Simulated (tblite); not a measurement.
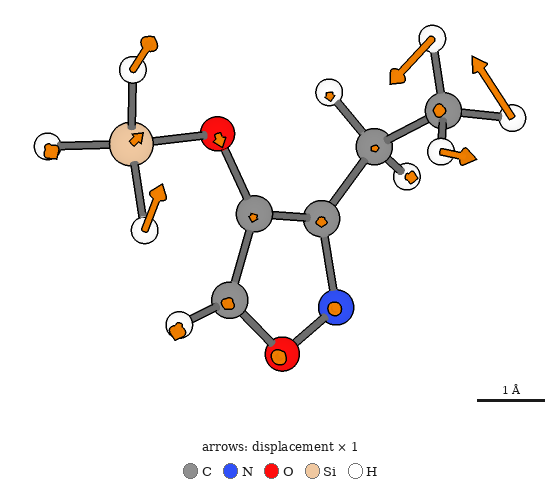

This is a relaxation of C5H9NO2Si. The starting structure is drawn; orange arrows show the displacements, at their true length. The two geometries are superimposed by the best rigid fit.

Style: ball-and-stick. Shown at a tilt.

The calculation used GFN2-xTB geometry optimisation, gas phase in tblite 0.8.0. 

> What happened in the run?

The atom that moves furthest after the best rigid fit is an H atom (1.23 Å). By element the largest moves are H 1.23 Å, O 0.36 Å, N 0.27 Å, Si 0.26 Å, C 0.25 Å. Some distances before and after: O–Si 1.735 → 1.631 Å, C–C 1.343 → 1.431 Å, C–O 1.412 → 1.337 Å, N–O 1.291 → 1.352 Å. Among the angles between lasting bonds that change: C–O–Si 117.1° → 131.5°, O–Si–H 111.3° → 98.1°, H–Si–H 109.2° → 114.2°. Among other motions, torsion angles change about C–C by about 55°, O–Si by about 30°. After 166 geometry steps the energy has fallen by 91.8 kJ/mol. The run took 2.2 s on 1 thread of Arm Neoverse N1, on a shared host.
